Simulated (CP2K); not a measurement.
# BSi3H9 (SMILES [SiH3]B[SiH2][SiH3]): a chain of runs

We compute a geometry optimisation (PM3), then the harmonic vibrations, then a transition-state search, then vibrational wavenumbers of BSi3H9. 

The calculation is run with CP2K 2026.2.

3 further runs of the same task are left out: 2 that didn't finish, 1 set aside as unsound or not needed.

### Step 1. Starting point

BSi3H9 has 13 atoms, charge 0, and is taken as a singlet. As SMILES, `[SiH3]B[SiH2][SiH3]`. The shape comes from a force field and isn't a relaxed structure. This is one conformer, not always the lowest. The run starts from this shape.

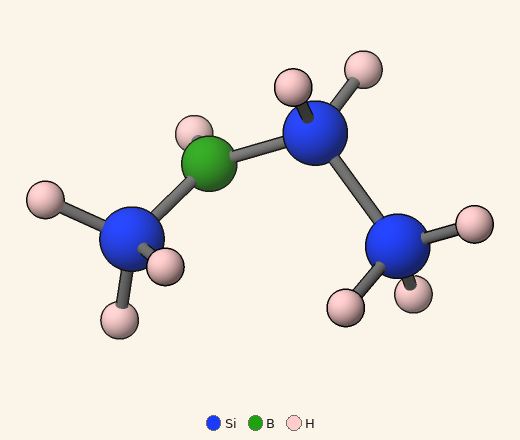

The structure, seen from a chosen angle (silicon blue, boron green, hydrogen pink).

### Step 2. A geometry optimisation at PM3 (run 1)

File mol.inp:

```
&FORCE_EVAL
   METHOD Quickstep
   &DFT
      &QS
         METHOD PM3
         EPS_DEFAULT 1.0E-10
         &SE
            &COULOMB
               CUTOFF [angstrom] 50
               RC_RANGE [angstrom] 0
            &END COULOMB
            &EXCHANGE
               CUTOFF [angstrom] 50
               RC_RANGE [angstrom] 0
            &END EXCHANGE
         &END SE
      &END QS
      &POISSON
         PERIODIC NONE
         POISSON_SOLVER ANALYTIC
      &END POISSON
      &SCF
         SCF_GUESS ATOMIC
         EPS_SCF 1.0E-07
         MAX_SCF 100
         ADDED_MOS 2
         &DIAGONALIZATION
            ALGORITHM STANDARD
         &END DIAGONALIZATION
         &MIXING
            METHOD DIRECT_P_MIXING
            ALPHA 0.4
         &END MIXING
      &END SCF
      ! extra output
      &PRINT
         &MOMENTS
            PERIODIC F
            REFERENCE COM
            MAX_MOMENT 1
         &END MOMENTS
         &MULLIKEN OFF
         &END MULLIKEN
         &HIRSHFELD OFF
         &END HIRSHFELD
      &END PRINT
   &END DFT
   &SUBSYS
      ! box in angstrom
      &CELL
         ABC 12.8 12.2 13.3
         PERIODIC NONE
      &END CELL
      &COORD
         Si    -1.526600     0.932800     1.182400
         B      0.352500     0.930200     0.998500
         Si     1.192700    -0.624900     0.229300
         Si     0.567900    -0.929800    -1.846700
         H     -2.104600     2.098400     0.373800
         H     -1.936400     1.157200     2.585000
         H     -2.114800    -0.277600     0.664500
         H      1.041000     1.872100     1.348600
         H      0.908200    -1.790200     1.100100
         H      2.682900    -0.416000     0.249800
         H      1.137600    -2.124500    -2.397800
         H     -0.943400    -1.133200    -1.803600
         H      0.763500     0.270800    -2.669200
      &END COORD
      &TOPOLOGY
         &CENTER_COORDINATES
         &END CENTER_COORDINATES
      &END TOPOLOGY
   &END SUBSYS
&END FORCE_EVAL

&MOTION
   &GEO_OPT
      OPTIMIZER BFGS
      MAX_ITER 100
      MAX_FORCE 1.0E-04
      RMS_FORCE 6.7E-05
   &END GEO_OPT
   ! extra output
   &PRINT
      &TRAJECTORY
         &EACH
            GEO_OPT 1
         &END EACH
      &END TRAJECTORY
      &FORCES ON
         &EACH
            GEO_OPT 1
         &END EACH
      &END FORCES
      &RESTART OFF
      &END RESTART
      &RESTART_HISTORY OFF
      &END RESTART_HISTORY
   &END PRINT
&END MOTION

&GLOBAL
   PROJECT_NAME mol
   RUN_TYPE GEO_OPT
   PRINT_LEVEL LOW
&END GLOBAL
```

Launch:

```
$ OMP_NUM_THREADS=1 cp2k.psmp -i mol.inp -o mol.out
```

The program printed:

```text
CP2K| version string:                                       CP2K version 2026.2
[...]
 GLOBAL| Method name                                                        CP2K
[...]
 GLOBAL| Run type                                                        GEO_OPT
[...]
                             - Atoms:                                         13
[...]
                             - Spherical basis functions:                     25
[...]
 Number of electrons:                                                         24
[...]
     1 P_Mix/Diag. 0.40E+00    0.0     0.86696001       -10.3773948366 -1.04E+01
[...]
  *** SCF run converged in    30 steps ***
[...]
 ENERGY| Total FORCE_EVAL ( QS ) energy [hartree]            -15.125136006991504
[...]
 OPT| Step number                                                              0
[...]
 OPT| Total energy [hartree]                                      -15.1251360070
[...]
 OPT| Step number                                                             28
[...]
 OPT| Total energy [hartree]                                      -15.1393826230
[...]
 OPT| Step number                                                             29
[...]
 OPT| Total energy [hartree]                                      -15.1393832943
[...]
 ***                    GEOMETRY OPTIMIZATION COMPLETED                      ***
[...]
    18 DIIS/Diag.  0.17E-06    0.0     0.00000006       -15.1393832943 -7.82E-14
  *** SCF run converged in    18 steps ***
  Core-core repulsion energy [eV]:                           1072.04834543903939
  Core Hamiltonian energy [eV]:                              -549.91446584274740
  Two-electron integral energy [eV]:                        -1868.19489953852371
  Electronic energy [eV]:                                   -1484.01191561200926
  Total energy [eV]:                                         -411.96357017296987
  Atomic reference energy [eV]:                               413.45378455803723
  Heat of formation [kcal/mol]:                                34.36516282937591
[...]
 SE_DIPOLE| Moment [Debye]          0.29892082       0.30567924       0.14066169
 SE_DIPOLE| Derivative [a.u.]       0.00000000       0.00000000       0.00000000
 ENERGY| Total FORCE_EVAL ( QS ) energy [hartree]            -15.139383294308701
[...]
```

Run time: 2.4 s. Hardware: 1 thread of Arm Neoverse N1, shared host; peak memory 0.14 GiB.

Step by step:

```
step  energy from the first frame kept (eV)  largest force (eV/Å)
   1                                 0.0000                1.2057
   3                                -0.1012                0.1659
   5                                -0.1247                0.2298
   7                                -0.1317                0.0472
   9                                -0.1363                0.1276
  11                                -0.1438                0.1038
  13                                -0.1475                0.0513
  15                                -0.1492                0.0386
  17                                -0.1503                0.0351
  19                                -0.1513                0.0507
  21                                -0.1523                0.0278
  23                                -0.1527                0.0210
  25                                -0.1529                0.0254
  27                                -0.1531                0.0180
  29                                -0.1532                0.0055
  30                                -0.1532                0.0055
```

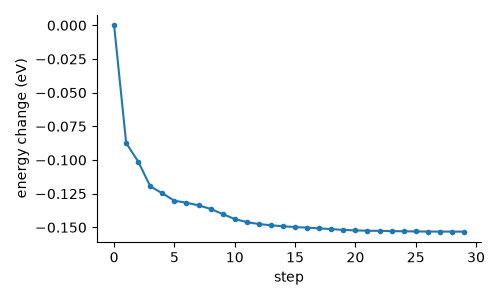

Energy along the run.

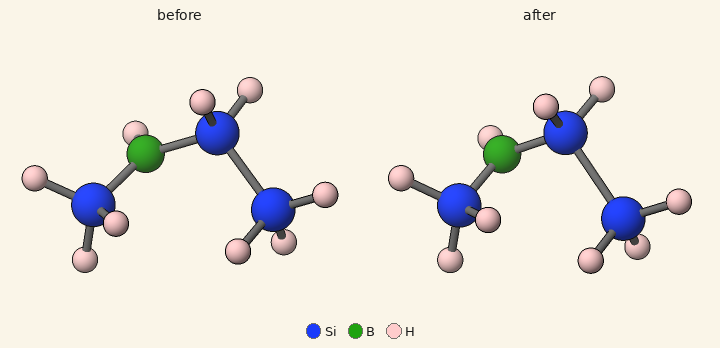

Before and after, at one scale.

After the run. Bond lengths: Si1–B2 1.833 Å, B2–Si3 1.826 Å, Si3–Si4 2.396 Å, Si1–H5 1.489 Å, Si1–H6 1.489 Å, Si1–H7 1.494 Å, B2–H8 1.179 Å, Si3–H9 1.488 Å, Si3–H10 1.488 Å, Si4–H11 1.488 Å, Si4–H12 1.490 Å, Si4–H13 1.488 Å. Some angles: Si1–B2–Si3 107.0°, B2–Si3–Si4 108.0°, Si1–B2–H8 126.1°, Si3–B2–H8 126.9°, B2–Si1–H5 108.4°, B2–Si1–H6 107.8°, B2–Si1–H7 112.8°, B2–Si3–H9 109.9°, B2–Si3–H10 110.8°, Si4–Si3–H9 110.5°.

### Step 3. Vibrational wavenumbers at PM3 (run 2)

File molecule.inp:

```
&FORCE_EVAL
  METHOD QS
  &DFT
    CHARGE 0
    MULTIPLICITY 1
    &QS
      METHOD PM3
      EPS_DEFAULT 1.0E-10
      &SE
        &COULOMB
          CUTOFF [angstrom] 50
          RC_RANGE [angstrom] 0
        &END
        &EXCHANGE
          CUTOFF [angstrom] 50
          RC_RANGE [angstrom] 0
        &END
      &END
    &END
    &POISSON
      PERIODIC NONE
      POISSON_SOLVER ANALYTIC
    &END
    &SCF
      SCF_GUESS ATOMIC
      EPS_SCF 1.0E-08
      MAX_SCF 100
      ADDED_MOS 2
      &DIAGONALIZATION
        ALGORITHM STANDARD
      &END
      &MIXING
        METHOD DIRECT_P_MIXING
        ALPHA 0.4
      &END
    &END
    &PRINT
      &MOMENTS
        PERIODIC F
        REFERENCE COM
        MAX_MOMENT 1
      &END
      &MULLIKEN OFF
      &END
      &HIRSHFELD OFF
      &END
    &END
  &END
  &SUBSYS
    &CELL
      ABC [angstrom] 12.6 12.1 13.1
      PERIODIC NONE
    &END
    &COORD
      Si     4.745718     6.954567     7.750929
      B      6.566947     7.154046     7.710180
      Si     7.264128     5.580099     7.100911
      Si     6.483798     5.240721     4.861112
      H      4.133143     8.061089     6.964918
      H      4.304913     7.076891     9.167492
      H      4.294740     5.642553     7.196617
      H      7.166957     8.119073     8.024626
      H      6.830425     4.460311     7.979705
      H      8.751316     5.631795     7.083717
      H      7.156382     4.048481     4.277202
      H      5.009207     5.029432     4.852849
      H      6.820326     6.436465     4.041860
    &END
    &TOPOLOGY
      &CENTER_COORDINATES
      &END
    &END
  &END
&END

&VIBRATIONAL_ANALYSIS
  DX 0.01
  INTENSITIES T
  NPROC_REP 1
  &PRINT
    &PROGRAM_RUN_INFO ON
    &END
  &END
&END

&GLOBAL
  PROJECT molecule
  RUN_TYPE VIBRATIONAL_ANALYSIS
  PRINT_LEVEL LOW
&END
```

Launch:

```
$ OMP_NUM_THREADS=1 cp2k.psmp -i molecule.inp -o molecule.out
```

The program printed:

```text
CP2K| version string:                                       CP2K version 2026.2
[...]
 GLOBAL| Method name                                                        CP2K
[...]
 GLOBAL| Run type                                           VIBRATIONAL_ANALYSIS
[...]
                             - Atoms:                                         13
[...]
                             - Spherical basis functions:                     25
[...]
  Dipole moment [Debye]
    X=    0.00074739 Y=    0.00500610 Z=    0.00096510     Total=     0.00515277
 VIB| REPLICA Nr.    1- Energy and Forces for particle:    6  coordinate: Z - DZ
[...]
 VIB|Frequency (cm^-1) -1.7165384631E+01    2.6375403099E+01    6.7898182096E+01
 VIB|IR int (KM/Mole)   7.8898653811E-02    1.4861742834E-01    9.0601948082E-02
[...]
 VIB|Frequency (cm^-1)  1.9037134765E+03    1.9055196874E+03    1.9079436087E+03
 VIB|IR int (KM/Mole)   8.3204798717E-01    5.5992339564E-02    4.9412140391E-01
[...]
 VIB|Frequency (cm^-1)  1.9166348001E+03    1.9271610219E+03    2.8022635182E+03
 VIB|IR int (KM/Mole)   4.8995988404E-01    2.8488670178E+00    4.3953429875E-01
[...]
```

Run time: 11 s. Hardware: 1 thread of Arm Neoverse N1, shared host; peak memory 0.14 GiB.

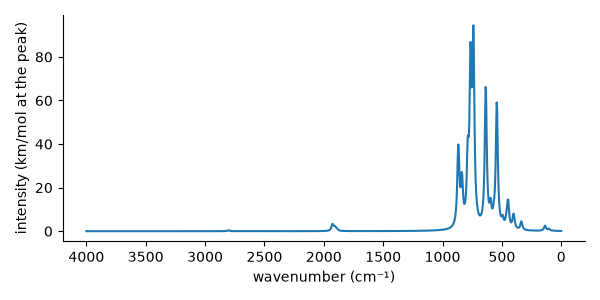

Harmonic infrared spectrum, unscaled, lines broadened by 10 cm⁻¹.

[end of part 1 of 2]
